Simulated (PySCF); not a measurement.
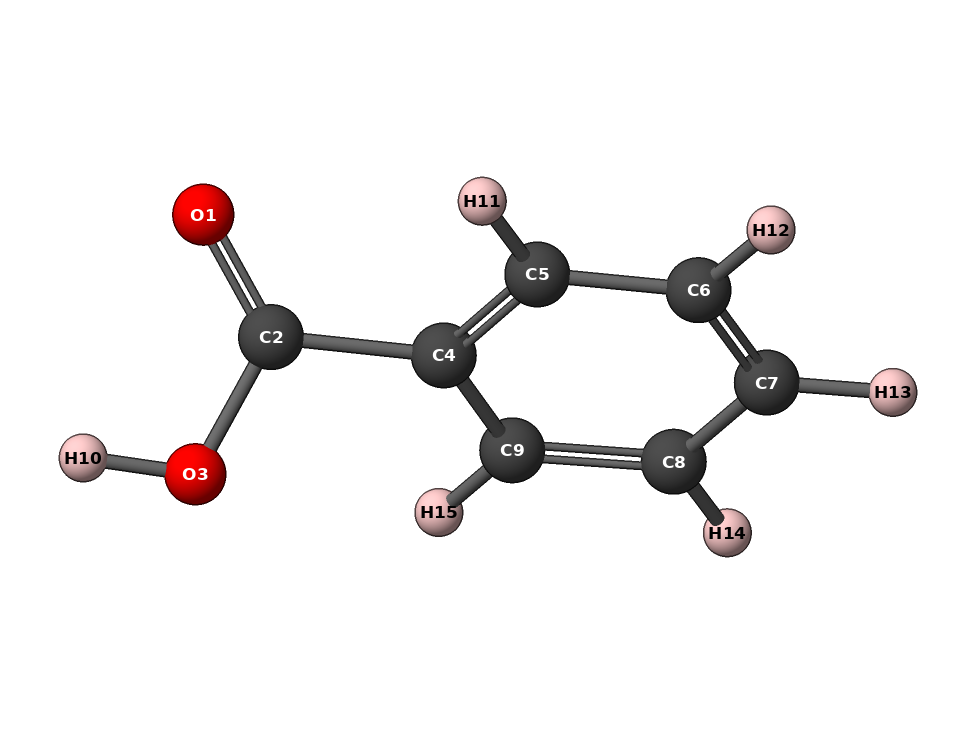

The questions are on isotropic NMR shieldings of the C atoms. Geometry: an image of a reaction path computed with GFN2-xTB, not a minimum. Method: GIAO PBE0/pcSseg-1 NMR shielding, non-relativistic, gas phase (PySCF 2.14.0).

List the isotropic NMR shieldings of the C atoms.

| atom | σ (ppm) |
| --- | --- |
| C2 | 11.4 |
| C4 | 48.6 |
| C5 | 51.3 |
| C6 | 53.0 |
| C7 | 49.6 |
| C8 | 53.7 |
| C9 | 52.9 |

Timing: the PBE0/pcSseg-1 NMR shielding run behind this (15 atoms in its input) took 36 s (wall time) on one thread of Arm Neoverse N1, with a peak memory of 0.81 GiB. The host was shared, so the time is rough.
